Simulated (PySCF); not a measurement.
**C4H7NO: runs on many settings**

Which settings matter for C4H7NO (`CCOC1=NC1`)?

The runs use PySCF 2.14.0, with density-fitted response routines of our own; the level of theory stands in each step. All values are computed, except where a source is named. Atoms count from 0, in the outputs and in this text.

## 1. The starting structure

13 atoms, charge 0, multiplicity 1; geometry from: GFN2-xTB.

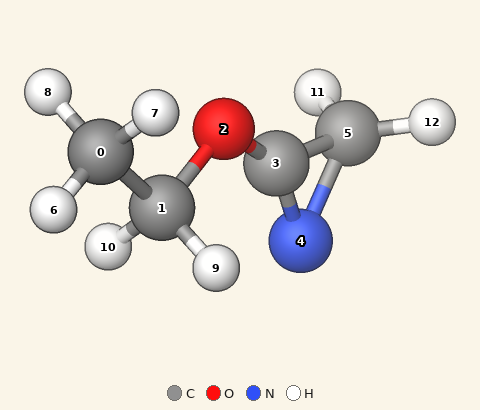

The starting geometry (carbon grey, oxygen red, nitrogen blue, hydrogen white), atoms numbered.

## 2. Spin-spin couplings: B97-D/aug-pcSseg-1

What the job is given:

```
{"job": {"kind": "j", "xc": "B97-D", "basis": "aug-pcSseg-1"}, "charge": 0, "multiplicity": 1}
C     -2.093665     0.844066     0.292828
C     -1.031894    -0.111757    -0.216358
O      0.235729     0.302786     0.324083
C      1.262353    -0.374106    -0.081015
N      1.709643    -1.308970    -0.795976
C      2.697056    -0.513124     0.026417
H     -3.064194     0.550887    -0.096428
H     -2.125140     0.825158     1.379006
H     -1.871978     1.857741    -0.030323
H     -1.232227    -1.139532     0.106046
H     -0.971587    -0.097375    -1.309986
H      3.349980     0.167990    -0.504217
H      3.131537    -1.003275     0.888195
```

With the program's defaults for keys left out, this is: B97-D/aug-pcSseg-1 indirect spin-spin coupling, non-relativistic, gas phase.

Run with:

```sh
$ OMP_NUM_THREADS=1 python probes_run.py task.json out
```

One launch serves the whole session: the jobs run in the order shown.

Standard output:

```text
coarse grid: 10832 points
cycle   1  E = -286.1754192556  dE =  7.747e-01  |g| = 6.592e-01  |ddm| = 5.466e+00
cycle   2  E = -285.9883309953  dE =  1.871e-01  |g| = 1.157e+00  |ddm| = 2.333e+00
cycle   3  E = -286.2590187304  dE = -2.707e-01  |g| = 2.065e-01  |ddm| = 1.608e+00
cycle   4  E = -286.2661600460  dE = -7.141e-03  |g| = 1.056e-01  |ddm| = 3.633e-01
cycle   5  E = -286.2683273072  dE = -2.167e-03  |g| = 3.610e-02  |ddm| = 1.515e-01
cycle   6  E = -286.2685936025  dE = -2.663e-04  |g| = 6.049e-03  |ddm| = 4.449e-02
cycle   7  E = -286.2685998262  dE = -6.224e-06  |g| = 2.921e-03  |ddm| = 1.477e-02
final grid: 104640 points
cycle   8  E = -286.3174993122  dE = -9.072e-05  |g| = 1.108e-02  |ddm| = 1.591e-01
cycle   9  E = -286.3174613322  dE =  3.798e-05  |g| = 1.629e-02  |ddm| = 5.154e-02
cycle  10  E = -286.3175270128  dE = -6.568e-05  |g| = 3.072e-03  |ddm| = 3.518e-02
cycle  11  E = -286.3175290373  dE = -2.024e-06  |g| = 1.002e-03  |ddm| = 4.728e-03
cycle  12  E = -286.3175292115  dE = -1.742e-07  |g| = 4.966e-04  |ddm| = 2.014e-03
cycle  13  E = -286.3175292662  dE = -5.476e-08  |g| = 6.886e-05  |ddm| = 5.775e-04
cycle  14  E = -286.3175292668  dE = -6.273e-10  |g| = 3.627e-05  |ddm| = 1.077e-04
cycle  15  E = -286.3175292671  dE = -2.440e-10  |g| = 3.526e-06  |ddm| = 4.393e-05
converged SCF energy = -286.3175292671

Indirect spin-spin couplings (Hz)
  i      j    bonds     total        FC       PSO       DSO        SD
  0 C    1 C    1     55.378    55.994    -0.807     0.190         -
  0 C    2 O    2     -8.221    -8.288     0.082    -0.015         -
  0 C    3 C    3      5.528     5.539     0.069    -0.081         -
  0 C    6 H    1    137.875   135.925     1.341     0.610         -
  0 C    7 H    1    140.954   139.074     1.238     0.642         -
  0 C    8 H    1    140.417   138.539     1.236     0.642         -
  0 C    9 H    2     -2.790    -2.636     0.069    -0.223         -
  0 C   10 H    2     -2.821    -2.667     0.067    -0.221         -
  1 C    2 O    1     15.976    17.409    -1.297    -0.136         -
  1 C    3 C    2     -3.064    -2.818    -0.244    -0.002         -
  1 C    4 N    3     -0.307    -0.411     0.081     0.007     0.016
  1 C    5 C    3      2.643     2.813    -0.072    -0.098         -
  1 C    6 H    2      0.817     0.814     0.136    -0.133         -
  1 C    7 H    2     -5.613    -5.457    -0.007    -0.149         -
  1 C    8 H    2     -5.519    -5.363    -0.008    -0.148         -
  1 C    9 H    1    153.593   152.608     0.029     0.956         -
  1 C   10 H    1    153.167   152.185     0.020     0.961         -
  1 C   11 H    4     -0.220    -0.148     0.248    -0.320         -
  1 C   12 H    4     -0.193    -0.120     0.246    -0.319         -
  2 O    3 C    1     14.212     8.450     5.933    -0.171         -
  2 O    4 N    2     -0.118     1.497    -2.302    -0.031     0.718
  2 O    5 C    2     -8.885    -8.846    -0.084     0.046         -
  2 O    6 H    3    -11.646   -11.720    -0.159     0.233         -
  2 O    7 H    3     -1.581    -1.459    -0.057    -0.065         -
  2 O    8 H    3     -1.521    -1.407    -0.053    -0.061         -
  2 O    9 H    2     -1.092    -0.651    -0.516     0.076         -
  2 O   10 H    2     -0.840    -0.395    -0.525     0.080         -
  2 O   11 H    3      2.688     2.730    -0.209     0.167         -
  2 O   12 H    3      2.694     2.735    -0.208     0.168         -
  3 C    4 N    1     -5.023   -10.382     6.489    -0.087    -1.044
  3 C    5 C    1     54.276    55.871    -1.848     0.253         -
  3 C    6 H    4      1.453     1.519     0.261    -0.327         -
  3 C    7 H    4     -0.484    -0.437     0.212    -0.259         -
  3 C    8 H    4     -0.475    -0.429     0.192    -0.238         -
  3 C    9 H    3      0.574     0.764    -0.263     0.073         -
  3 C   10 H    3      0.940     1.138    -0.325     0.128         -
  3 C   11 H    2     -6.632    -6.333    -0.054    -0.245         -
  3 C   12 H    2     -6.663    -6.363    -0.055    -0.245         -
  4 N    5 C    1      6.408     7.729    -1.027    -0.051    -0.243
  4 N    9 H    4     -0.255    -0.402     0.145    -0.022     0.023
  4 N   10 H    4     -0.280    -0.431     0.166    -0.043     0.027
  4 N   11 H    2     -3.069    -2.901    -0.461     0.166     0.128
  4 N   12 H    2     -3.083    -2.918    -0.460     0.165     0.130
  5 C    6 H    5      0.364     0.413     0.224    -0.273         -
  5 C    9 H    4     -0.450    -0.360     0.216    -0.306         -
  5 C   10 H    4     -0.411    -0.325     0.220    -0.305         -
  5 C   11 H    1    176.128   174.878     0.442     0.808         -
  5 C   12 H    1    176.271   175.020     0.443     0.808         -
  6 H    7 H    2    -13.039   -12.905     2.674    -2.808         -
  6 H    8 H    2    -13.059   -12.925     2.672    -2.806         -
  6 H    9 H    3      1.178     1.261     0.435    -0.517         -
  6 H   10 H    3      1.144     1.227     0.438    -0.521         -
  6 H   11 H    6     -0.207    -0.090     0.784    -0.901         -
  6 H   12 H    6     -0.204    -0.087     0.793    -0.910         -
  7 H    8 H    2    -11.578   -11.477     2.555    -2.655         -
  7 H    9 H    3      3.160     3.267     0.386    -0.494         -
  7 H   10 H    3      9.793    10.206     2.479    -2.892         -
  8 H    9 H    3      9.779    10.193     2.484    -2.898         -
  8 H   10 H    3      3.199     3.303     0.370    -0.474         -
  9 H   10 H    2    -10.457   -10.326     1.885    -2.016         -
  9 H   11 H    5     -0.185     0.008     1.201    -1.393         -
 10 H   12 H    5     -0.179     0.011     1.188    -1.378         -
 11 H   12 H    2      4.183     4.367     3.010    -3.195         -
```

Run time: 32 s. Hardware: 1 thread of Intel Xeon Platinum 8375C at 2.90GHz, shared host; peak memory 0.74 GiB.

The basis is not made for couplings: without tight functions at the nuclei these values are rough.

A choice of the couplings up to four bonds, sorted by the number of bonds, with means over like pairs; isotopes 13C, 1H, 15N, 17O:

```tsv
pair	bonds	J (Hz)	Fermi contact (Hz)	dihedral (°)
C5–H11	1	176.2	174.9	–
C1–H9	1	153.4	152.4	–
C0–H6	1	139.7	137.8	–
C0–C1	1	55.4	56.0	–
C3–C5	1	54.3	55.9	–
C1–O2	1	16.0	17.4	–
O2–C3	1	14.2	8.4	–
N4–C5	1	6.4	7.7	–
C3–N4	1	-5.0	-10.4	–
H6–H7	2	-12.6	-12.4	–
H9–H10	2	-10.5	-10.3	–
O2–C5	2	-8.9	-8.8	–
C0–O2	2	-8.2	-8.3	–
C3–H11	2	-6.6	-6.3	–
H11–H12	2	4.2	4.4	–
C1–H6	2	-3.4	-3.3	–
N4–H11	2	-3.1	-2.9	–
C1–C3	2	-3.1	-2.8	–
C0–C3	3	5.5	5.5	-176
O2–H6	3	-4.9	-4.9	–
H6–H9	3	4.7	4.9	–
O2–H11	3	2.7	2.7	-78
C1–C5	3	2.6	2.8	-180
```

Means hide unlike values in this fixed geometry: C1–H6 from -5.6 to 0.8 Hz; O2–H6 from -11.6 to -1.5 Hz; H6–H9 from 1.1 to 9.8 Hz. They hold only if the pairs exchange fast.

The spin-dipole term was solved for some atoms only; pairs without it lack that part.

The response was solved for the nuclei of C, H, N alone, so couplings that need other nuclei can be missing.

Quadrupole couplings from the field gradients of the same density:

```tsv
atom	isotope	eQq/h (MHz)	η
O2	17O	-10.1	0.59
N4	14N	-2.262	0.74
```

## 3. J couplings: PBE0/def2-TZVP

The job, as its differences from that of step 2:

```diff
@@ -1,2 +1,2 @@
-{"job": {"kind": "j", "xc": "B97-D", "basis": "aug-pcSseg-1"}, "charge": 0, "multiplicity": 1}
+{"job": {"kind": "j", "xc": "PBE0", "basis": "def2-TZVP", "scf": {"aux": "def2-universal-jkfit"}}, "charge": 0, "multiplicity": 1}
 C     -2.093665     0.844066     0.292828
```

With the program's defaults for keys left out, this is: PBE0/def2-TZVP indirect spin-spin coupling, non-relativistic, gas phase.

Standard output:

```text
final grid: 104640 points
cycle   1  E = -286.2506499757  dE =  9.331e-01  |g| = 5.449e-01  |ddm| = 2.671e+00
cycle   2  E = -286.1954558080  dE =  5.519e-02  |g| = 7.743e-01  |ddm| = 8.553e-01
cycle   3  E = -286.3077235656  dE = -1.123e-01  |g| = 1.182e-01  |ddm| = 4.914e-01
cycle   4  E = -286.3096702692  dE = -1.947e-03  |g| = 6.946e-02  |ddm| = 1.050e-01
cycle   5  E = -286.3105938433  dE = -9.236e-04  |g| = 1.588e-02  |ddm| = 4.943e-02
cycle   6  E = -286.3106427251  dE = -4.888e-05  |g| = 3.298e-03  |ddm| = 1.064e-02
cycle   7  E = -286.3106448669  dE = -2.142e-06  |g| = 9.553e-04  |ddm| = 2.726e-03
cycle   8  E = -286.3106450667  dE = -1.998e-07  |g| = 2.704e-04  |ddm| = 1.066e-03
cycle   9  E = -286.3106450829  dE = -1.624e-08  |g| = 6.563e-05  |ddm| = 2.171e-04
cycle  10  E = -286.3106450838  dE = -8.903e-10  |g| = 2.292e-05  |ddm| = 5.636e-05
converged SCF energy = -286.3106450838

Indirect spin-spin couplings (Hz)
  i      j    bonds     total        FC       PSO       DSO        SD
  0 C    1 C    1     34.974    35.503    -0.720     0.191         -
  0 C    2 O    2     -9.524    -9.572     0.063    -0.015         -
  0 C    3 C    3      5.975     5.998     0.057    -0.080         -
  0 C    6 H    1    118.870   116.826     1.428     0.616         -
  0 C    7 H    1    120.900   118.916     1.336     0.648         -
  0 C    8 H    1    120.964   118.981     1.335     0.648         -
  0 C    9 H    2     -2.377    -2.244     0.087    -0.220         -
  0 C   10 H    2     -2.480    -2.346     0.085    -0.219         -
  1 C    2 O    1     26.416    27.984    -1.431    -0.136         -
  1 C    3 C    2     -3.281    -3.036    -0.243    -0.002         -
  1 C    4 N    3     -0.023    -0.150     0.086     0.008     0.033
  1 C    5 C    3      2.483     2.646    -0.066    -0.098         -
  1 C    6 H    2      1.226     1.181     0.177    -0.132         -
  1 C    7 H    2     -7.013    -6.884     0.017    -0.146         -
  1 C    8 H    2     -6.984    -6.854     0.016    -0.146         -
  1 C    9 H    1    137.837   136.713     0.161     0.963         -
  1 C   10 H    1    137.606   136.485     0.153     0.967         -
  2 O    3 C    1     36.359    30.611     5.917    -0.168         -
  2 O    4 N    2     -0.827     0.661    -2.334    -0.032     0.877
  2 O    5 C    2     -7.937    -7.886    -0.097     0.046         -
  2 O    6 H    3    -13.887   -13.978    -0.142     0.232         -
  2 O    7 H    3     -1.811    -1.671    -0.074    -0.066         -
  2 O    8 H    3     -1.745    -1.616    -0.067    -0.062         -
  2 O    9 H    2     -2.593    -2.161    -0.507     0.074         -
  2 O   10 H    2     -2.186    -1.747    -0.517     0.078         -
  2 O   11 H    3      2.912     2.954    -0.209     0.168         -
  2 O   12 H    3      2.913     2.953    -0.209     0.168         -
  3 C    4 N    1     10.788     5.848     6.302    -0.081    -1.282
  3 C    5 C    1     35.260    36.750    -1.739     0.249         -
  3 C    6 H    4      1.761     1.857     0.230    -0.326         -
  3 C    7 H    4     -0.509    -0.429     0.178    -0.259         -
  3 C    8 H    4     -0.485    -0.409     0.162    -0.237         -
  3 C    9 H    3      0.935     1.100    -0.240     0.075         -
  3 C   10 H    3      1.591     1.760    -0.297     0.129         -
  3 C   11 H    2     -5.858    -5.556    -0.057    -0.245         -
  3 C   12 H    2     -5.872    -5.569    -0.058    -0.245         -
  4 N    5 C    1     12.510    13.824    -1.043    -0.050    -0.221
  4 N   11 H    2     -3.441    -3.342    -0.435     0.166     0.169
  4 N   12 H    2     -3.447    -3.350    -0.434     0.166     0.171
  5 C    6 H    5      0.243     0.308     0.208    -0.273         -
  5 C    9 H    4     -0.371    -0.264     0.199    -0.306         -
  5 C   10 H    4     -0.356    -0.253     0.203    -0.306         -
  5 C   11 H    1    166.561   165.213     0.539     0.810         -
  5 C   12 H    1    166.481   165.130     0.541     0.810         -
  6 H    7 H    2    -13.275   -13.005     2.516    -2.786         -
  6 H    8 H    2    -13.254   -12.984     2.514    -2.784         -
  6 H    9 H    3      1.803     1.865     0.449    -0.512         -
  6 H   10 H    3      1.787     1.852     0.451    -0.516         -
  6 H   11 H    6     -0.258    -0.086     0.726    -0.899         -
  6 H   12 H    6     -0.259    -0.085     0.735    -0.909         -
  7 H    8 H    2    -11.765   -11.537     2.405    -2.633         -
  7 H    9 H    3      4.486     4.571     0.403    -0.488         -
  7 H   10 H    3     12.182    12.883     2.182    -2.884         -
  7 H   11 H    6     -0.157    -0.006     0.639    -0.790         -
  8 H    9 H    3     12.141    12.843     2.187    -2.889         -
  8 H   10 H    3      4.543     4.623     0.388    -0.468         -
  8 H   12 H    6     -0.157    -0.001     0.658    -0.813         -
  9 H   10 H    2     -9.919    -9.679     1.751    -1.991         -
  9 H   11 H    5     -0.361    -0.090     1.120    -1.391         -
  9 H   12 H    5     -0.223    -0.077     0.560    -0.707         -
 10 H   11 H    5     -0.212    -0.061     0.582    -0.733         -
 10 H   12 H    5     -0.343    -0.076     1.109    -1.376         -
 11 H   12 H    2      6.753     7.149     2.783    -3.180         -
```

Wall time 26 s (1 thread of Intel Xeon Platinum 8375C at 2.90GHz, shared host); peak memory 0.87 GiB.

This basis has no tight s functions, so the Fermi-contact terms are rough.

Key values: J(C5,H11) 166.5 Hz, J(C1,H9) 137.7 Hz, J(C0,H6) 120.2 Hz (means over like pairs).

[end of part 1 of 2]
